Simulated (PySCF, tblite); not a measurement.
# C₆H₁₆BNO: infrared bands, NMR shifts and electronic excitations in gas and solvents, part 2 of 3

tblite 0.8.0 and PySCF 2.14.0. Atoms count from 0.

### Step 5. Shielding tensors: PBE0/pcSseg-1

What the job is given:

```
{"job": {"kind": "nmr", "xc": "PBE0", "basis": "pcSseg-1"}, "charge": 0, "multiplicity": 1}
C      2.328920    -1.208084     0.221026
O      1.818315    -0.425544    -0.813145
C      2.304206     0.880604    -0.796186
B     -0.108487     1.022192     2.117265
N     -0.822283     0.449679     1.076456
C     -1.313939     1.172130    -0.102797
C     -2.148473     0.152236    -0.872441
C     -1.474902    -1.167574    -0.510703
C     -1.169736    -0.967546     0.967071
H      2.079786    -0.792235     1.217169
H      1.884042    -2.210007     0.137989
H      3.430829    -1.308686     0.156824
H      3.409548     0.910298    -0.870710
H      2.007723     1.420537     0.125080
H      1.885310     1.409830    -1.663846
H      0.279111     0.319856     3.025193
H      0.118979     2.212075     2.090568
H     -1.890072     2.061729     0.192015
H     -0.463050     1.515346    -0.713344
H     -3.190069     0.159391    -0.509822
H     -2.171708     0.354253    -1.952850
H     -0.529442    -1.265472    -1.066893
H     -2.097909    -2.051981    -0.706737
H     -2.061809    -1.191701     1.580516
H     -0.349668    -1.598505     1.336375
```

Method: GIAO PBE0/pcSseg-1 NMR shielding, non-relativistic, gas phase.

The program printed:

```text
coarse grid: 19672 points
cycle   1  E = -392.4375960429  dE =  7.610e-01  |g| = 5.725e-01  |ddm| = 4.088e+00
cycle   2  E = -392.3904514498  dE =  4.714e-02  |g| = 7.824e-01  |ddm| = 1.192e+00
cycle   3  E = -392.5078535076  dE = -1.174e-01  |g| = 9.668e-02  |ddm| = 7.506e-01
cycle   4  E = -392.5095241758  dE = -1.671e-03  |g| = 3.142e-02  |ddm| = 8.513e-02
cycle   5  E = -392.5097340677  dE = -2.099e-04  |g| = 1.203e-02  |ddm| = 2.693e-02
cycle   6  E = -392.5097610894  dE = -2.702e-05  |g| = 3.999e-03  |ddm| = 1.067e-02
cycle   7  E = -392.5097644382  dE = -3.349e-06  |g| = 7.572e-04  |ddm| = 3.505e-03
final grid: 186608 points
cycle   8  E = -392.5734849160  dE = -6.034e-05  |g| = 1.299e-02  |ddm| = 3.835e-02
cycle   9  E = -392.5734541998  dE =  3.072e-05  |g| = 1.798e-02  |ddm| = 2.136e-02
cycle  10  E = -392.5735217110  dE = -6.751e-05  |g| = 1.963e-03  |ddm| = 1.272e-02
cycle  11  E = -392.5735225430  dE = -8.319e-07  |g| = 3.370e-04  |ddm| = 1.469e-03
cycle  12  E = -392.5735225627  dE = -1.975e-08  |g| = 1.479e-04  |ddm| = 3.326e-04
cycle  13  E = -392.5735225669  dE = -4.164e-09  |g| = 4.254e-05  |ddm| = 1.509e-04
cycle  14  E = -392.5735225672  dE = -3.567e-10  |g| = 9.804e-06  |ddm| = 4.307e-05
converged SCF energy = -392.5735225672

GIAO shielding tensors (ppm)
atom      isotropic    diamagn.    paramagn.     s11        s22        s33       span
  0 C      124.516     245.844    -121.329     93.005     98.210    182.333     89.328
  1 O      336.043     400.250     -64.207    319.671    326.777    361.681     42.009
  2 C      125.431     246.014    -120.584     94.895     97.455    183.942     89.046
  3 B       65.139     198.561    -133.422     25.243     53.229    116.946     91.703
  4 N      101.514     327.147    -225.634    -31.711    161.031    175.222    206.933
  5 C      131.241     245.879    -114.638     97.673    130.197    165.852     68.179
  6 C      154.430     251.565     -97.135    132.274    162.518    168.497     36.222
  7 C      155.884     250.286     -94.402    135.225    164.805    167.623     32.398
  8 C      128.704     246.039    -117.335     96.287    128.407    161.419     65.132
  9 H       28.398      32.184      -3.786     23.723     29.071     32.400      8.677
 10 H       27.823      30.734      -2.912     24.111     26.307     33.050      8.940
 11 H       28.360      28.157       0.203     24.276     26.059     34.744     10.468
 12 H       28.432      28.272       0.160     24.469     25.987     34.840     10.371
 13 H       28.328      32.249      -3.921     23.559     29.083     32.342      8.784
 14 H       27.801      30.614      -2.813     24.144     25.818     33.441      9.298
 15 H       26.230      31.365      -5.134     23.220     26.334     29.136      5.916
 16 H       26.277      31.503      -5.226     23.283     26.359     29.190      5.907
 17 H       27.776      30.040      -2.264     23.528     26.394     33.407      9.880
 18 H       27.907      33.674      -5.766     23.283     27.662     32.777      9.494
 19 H       29.607      30.116      -0.509     24.896     27.205     36.720     11.824
 20 H       29.551      30.602      -1.051     25.978     26.254     36.423     10.445
 21 H       29.057      33.245      -4.187     24.521     27.266     35.385     10.864
 22 H       29.849      30.258      -0.409     25.458     26.908     37.182     11.724
 23 H       27.991      29.973      -1.981     23.180     26.274     34.520     11.340
 24 H       27.795      32.964      -5.168     25.110     26.648     31.628      6.517
```

Run time: 55 s. Hardware: 1 thread of Arm Neoverse V1, shared host; peak memory 1.1 GiB.

The references, computed at this level on geometries of the same kind, shield at (ppm): 1H TMS 31.27, 13C TMS 184.4, 15N NH3 265.7, 17O H2O 334.6, 11B BF3·OEt2 100.7. Their shielding less the atom's gives the shift. The references are single molecules in the gas phase, so shifts against H2O, NH3, PH3, H3PO4 or CFCl3 are not on the usual liquid scales and can be off by tens of ppm. Each atom is listed at this fixed geometry, with no averaging over motion; a spectrum would average atoms that exchange fast.

| atoms | σ (ppm) | δ (ppm) |
| --- | --- | --- |
| C0 | 124.5 | 59.9 |
| C2 | 125.4 | 59.0 |
| C8 | 128.7 | 55.7 |
| C5 | 131.2 | 53.2 |
| C6 | 154.4 | 30.0 |
| C7 | 155.9 | 28.5 |
| H15 | 26.23 | 5.04 |
| H16 | 26.28 | 4.99 |
| H17 | 27.78 | 3.49 |
| H24 | 27.80 | 3.47 |
| H14 | 27.80 | 3.47 |
| H10 | 27.82 | 3.44 |
| H18 | 27.91 | 3.36 |
| H23 | 27.99 | 3.28 |
| H13 | 28.33 | 2.94 |
| H11 | 28.36 | 2.91 |
| H9 | 28.40 | 2.87 |
| H12 | 28.43 | 2.83 |
| H21 | 29.06 | 2.21 |
| H20 | 29.55 | 1.72 |
| H19 | 29.61 | 1.66 |
| H22 | 29.85 | 1.42 |
| O1 | 336.0 | -1.5 |
| B3 | 65.1 | 35.6 |
| N4 | 101.5 | 164.2 |

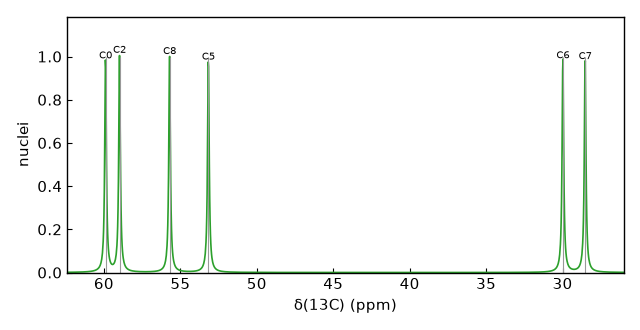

13C lines at the computed shifts, without couplings. Lines are broadened to a width of 0.13 ppm (Lorentzian).

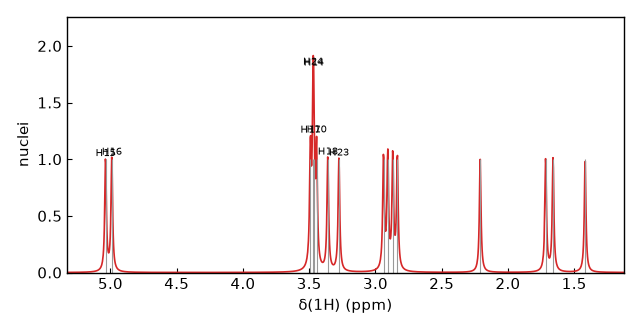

1H lines at the computed shifts, without couplings. Lines are broadened to a width of 0.01 ppm (Lorentzian).

Charges from the same density, by scheme (e):

| atoms | Mulliken | IAO | Hirshfeld | ESP fit |
| --- | --- | --- | --- | --- |
| C0 | -0.06 | -0.19 | -0.04 | -0.26 |
| O1 | -0.51 | -0.38 | -0.13 | -0.17 |
| C2 | -0.06 | -0.19 | -0.04 | -0.30 |
| B3 | 0.12 | -0.07 | 0.07 | 0.01 |
| N4 | -0.66 | -0.20 | -0.09 | -0.02 |
| C5 | 0.06 | -0.14 | -0.02 | 0.04 |
| C6 | -0.28 | -0.26 | -0.07 | -0.24 |
| C7 | -0.26 | -0.26 | -0.07 | 0.10 |
| C8 | 0.04 | -0.14 | -0.02 | -0.11 |

ESP fit charges:

C0 -0.26; O1 -0.17; C2 -0.30; B3 0.01; N4 -0.02; C5 0.04; C6 -0.24; C7 0.10; C8 -0.11; H9 0.12; H10 0.13; H11 0.11; H12 0.13; H13 0.12; H14 0.14; H15 -0.08; H16 -0.09; H17 0.04; H18 0.04; H19 0.07; H20 0.08; H21 -0.02; H22 0.01; H23 0.06; H24 0.06

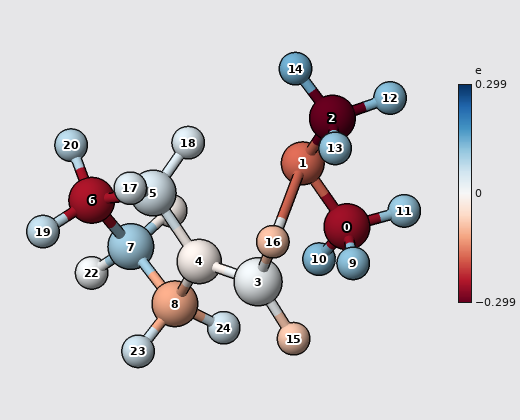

ESP fit charges, as colours on the atoms.

Mayer bond orders: C0–O1 0.94, O1–C2 0.94, O1–B3 0.00, B3–N4 1.37, N4–C5 0.90, C5–C6 1.03, C6–C7 1.04, C7–C8 1.03, C8–N4 0.90.

Ring of atoms N4, C5, C6, C7, C8: NICS(0) -6.1, NICS(1) -3.4, NICS(1)zz -6.4 ppm (means of both faces).

### Step 6. Ultraviolet spectrum: B3LYP/def2-SVPD

Settings changed since step 5:

```diff
@@ -1,2 +1,2 @@
-{"job": {"kind": "nmr", "xc": "PBE0", "basis": "pcSseg-1"}, "charge": 0, "multiplicity": 1}
+{"job": {"kind": "uv", "xc": "B3LYP", "basis": "def2-SVPD", "ip": true}, "charge": 0, "multiplicity": 1}
 C      2.328920    -1.208084     0.221026
```

Level: TDDFT B3LYP/def2-SVPD, vertical, gas phase, core orbitals frozen in the response.

The program printed:

```text
coarse grid: 19672 points
cycle   1  E = -392.6780196947  dE =  6.228e-01  |g| = 6.180e-01  |ddm| = 8.849e+00
cycle   2  E = -392.5728182794  dE =  1.052e-01  |g| = 9.652e-01  |ddm| = 2.037e+00
cycle   3  E = -392.7628589898  dE = -1.900e-01  |g| = 1.198e-01  |ddm| = 1.137e+00
cycle   4  E = -392.7656675495  dE = -2.809e-03  |g| = 3.995e-02  |ddm| = 2.519e-01
cycle   5  E = -392.7660155096  dE = -3.480e-04  |g| = 1.519e-02  |ddm| = 8.493e-02
cycle   6  E = -392.7660597829  dE = -4.427e-05  |g| = 5.302e-03  |ddm| = 3.299e-02
cycle   7  E = -392.7660658844  dE = -6.101e-06  |g| = 1.045e-03  |ddm| = 1.009e-02
final grid: 186608 points
cycle   8  E = -392.8456803665  dE = -9.289e-05  |g| = 8.637e-03  |ddm| = 2.803e-01
cycle   9  E = -392.8456571868  dE =  2.318e-05  |g| = 1.310e-02  |ddm| = 3.610e-02
cycle  10  E = -392.8456988401  dE = -4.165e-05  |g| = 1.757e-03  |ddm| = 2.039e-02
cycle  11  E = -392.8456995139  dE = -6.738e-07  |g| = 2.875e-04  |ddm| = 3.007e-03
cycle  12  E = -392.8456995292  dE = -1.533e-08  |g| = 1.163e-04  |ddm| = 9.130e-04
cycle  13  E = -392.8456995320  dE = -2.799e-09  |g| = 3.354e-05  |ddm| = 3.091e-04
cycle  14  E = -392.8456995323  dE = -2.397e-10  |g| = 8.834e-06  |ddm| = 6.256e-05
converged SCF energy = -392.8456995323

Static polarisability (au): isotropic 102.285, principal 95.904 101.554 109.397

Singlet excitations
state   eV       nm        f      main configurations
  1   5.9388    208.8   0.10405   H->L 0.96
  2   6.2331    198.9   0.04730   H-1->L 0.95
  3   6.3861    194.1   0.00276   H->L+1 0.97
  4   6.7494    183.7   0.00033   H-2->L 0.96
  5   6.9002    179.7   0.00191   H-1->L+1 0.91
  6   7.0294    176.4   0.00296   H->L+2 0.93
  7   7.0918    174.8   0.00025   H->L+3 0.95
  8   7.3436    168.8   0.02873   H->L+4 0.91
  9   7.4392    166.7   0.01254   H-1->L+2 0.71, H-1->L+3 0.20
 10   7.5045    165.2   0.01739   H-1->L+3 0.72, H-1->L+2 0.16

Triplet excitations (Tamm-Dancoff, eV): 4.6355 6.1116 6.2597 6.3213
Vertical ionisation energy (delta-SCF) = 8.8407 eV
```

Wall time 6.1 min (1 thread of Arm Neoverse V1, shared host); peak memory 1.4 GiB.

The orbitals next to the gap, with their largest atomic shares:

| orbital | eV | atoms |
| --- | --- | --- |
| HOMO−3 | -8.85 | O1 31 %, C7 11 %, C6 8 % |
| HOMO−2 | -8.37 | B3 36 %, H16 20 %, H15 20 % |
| HOMO−1 | -7.34 | O1 59 %, C0 10 %, C2 10 % |
| HOMO | -6.87 | N4 46 %, B3 13 %, C8 9 % |
| LUMO | -0.33 | B3 33 %, N4 15 %, H16 9 % |
| LUMO+1 | 0.34 | B3 14 %, C6 7 %, C0 6 % |
| LUMO+2 | 0.90 | B3 11 %, C6 11 %, H20 9 % |

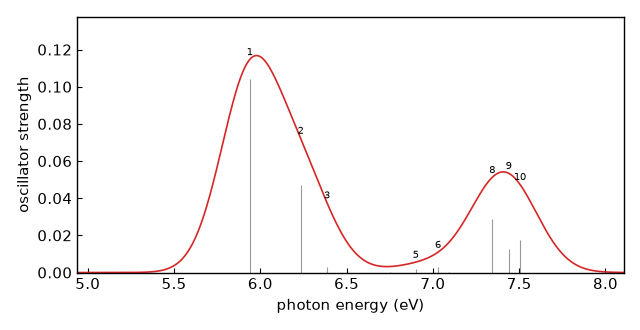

Absorption spectrum from the 10 singlet states computed; above the last one it falls off for lack of states. Lines are broadened to a width of 0.40 eV (Gaussian).

Ground-state properties from the same run:

| property | computed |
| --- | --- |
| dipole moment (D) | 1.26 |
| polarisability (Å³) | 15.16 |
| HOMO–LUMO gap (eV) | 6.54 |
| −ε(HOMO) (eV) | 6.87 |

### Step 7. NMR shieldings: HF/pcSseg-1

Settings changed since step 6:

```diff
@@ -1,2 +1,2 @@
-{"job": {"kind": "uv", "xc": "B3LYP", "basis": "def2-SVPD", "ip": true}, "charge": 0, "multiplicity": 1}
+{"job": {"kind": "nmr", "xc": "HF", "basis": "pcSseg-1", "pop": false}, "charge": 0, "multiplicity": 1}
 C      2.328920    -1.208084     0.221026
```

Level: GIAO HF/pcSseg-1 NMR shielding, non-relativistic, gas phase.

The program printed:

```text
final grid: 186608 points
cycle   1  E = -390.3221483648  dE =  1.660e+00  |g| = 6.544e-01  |ddm| = 3.977e+00
cycle   2  E = -390.4322483229  dE = -1.101e-01  |g| = 2.938e-01  |ddm| = 6.297e-01
cycle   3  E = -390.4489773964  dE = -1.673e-02  |g| = 8.922e-02  |ddm| = 2.200e-01
cycle   4  E = -390.4509781014  dE = -2.001e-03  |g| = 1.623e-02  |ddm| = 8.774e-02
cycle   5  E = -390.4510465371  dE = -6.844e-05  |g| = 3.587e-03  |ddm| = 1.765e-02
cycle   6  E = -390.4510516268  dE = -5.090e-06  |g| = 1.045e-03  |ddm| = 4.977e-03
cycle   7  E = -390.4510521761  dE = -5.493e-07  |g| = 3.671e-04  |ddm| = 1.757e-03
cycle   8  E = -390.4510522681  dE = -9.202e-08  |g| = 1.353e-04  |ddm| = 7.003e-04
cycle   9  E = -390.4510522826  dE = -1.444e-08  |g| = 3.262e-05  |ddm| = 3.060e-04
cycle  10  E = -390.4510522835  dE = -9.193e-10  |g| = 1.570e-05  |ddm| = 6.528e-05
converged SCF energy = -390.4510522835

GIAO shielding tensors (ppm)
atom      isotropic    diamagn.    paramagn.     s11        s22        s33       span
  0 C      137.017     242.165    -105.148    110.807    114.379    185.866     75.059
  1 O      360.163     401.352     -41.189    347.770    353.190    379.529     31.759
  2 C      137.534     242.317    -104.783    111.830    113.724    187.047     75.217
  3 B       74.578     195.476    -120.898     34.187     67.419    122.126     87.939
  4 N      138.984     329.204    -190.220      7.381    192.278    217.293    209.913
  5 C      144.422     241.927     -97.504    114.070    145.107    174.090     60.020
  6 C      164.400     248.993     -84.593    145.417    171.367    176.416     30.999
  7 C      166.128     247.559     -81.431    147.778    172.636    177.971     30.193
  8 C      142.213     242.038     -99.826    113.163    143.464    170.011     56.848
  9 H       29.075      31.781      -2.706     24.438     29.556     33.232      8.794
 10 H       28.419      30.291      -1.871     24.485     26.856     33.917      9.432
 11 H       28.905      28.662       0.242     24.647     26.422     35.644     10.997
 12 H       28.968      28.783       0.185     24.844     26.362     35.696     10.852
 13 H       29.039      31.803      -2.764     24.275     29.649     33.192      8.917
 14 H       28.396      30.181      -1.785     24.505     26.339     34.345      9.840
 15 H       26.934      31.549      -4.615     23.988     26.636     30.179      6.191
 16 H       26.972      31.633      -4.661     24.037     26.626     30.253      6.216
 17 H       28.512      30.500      -1.988     23.854     26.674     35.008     11.154
 18 H       28.724      32.995      -4.270     23.828     28.110     34.236     10.407
 19 H       30.246      30.507      -0.261     25.402     27.425     37.911     12.510
 20 H       30.119      30.592      -0.473     26.344     26.436     37.578     11.234
 21 H       29.652      32.464      -2.812     24.797     27.593     36.566     11.769
 22 H       30.435      30.607      -0.172     25.719     27.126     38.459     12.740
 23 H       28.804      30.527      -1.723     23.775     26.672     35.966     12.191
 24 H       28.548      32.566      -4.017     25.425     27.010     33.210      7.786
```

Wall time 26 s (1 thread of Arm Neoverse V1, shared host); peak memory 1.1 GiB.

This run: δ C0 53.8, C2 53.3, C8 48.6, C5 46.4, H15 4.75, H16 4.71 ppm.

(Continued in part 3 of 3.)
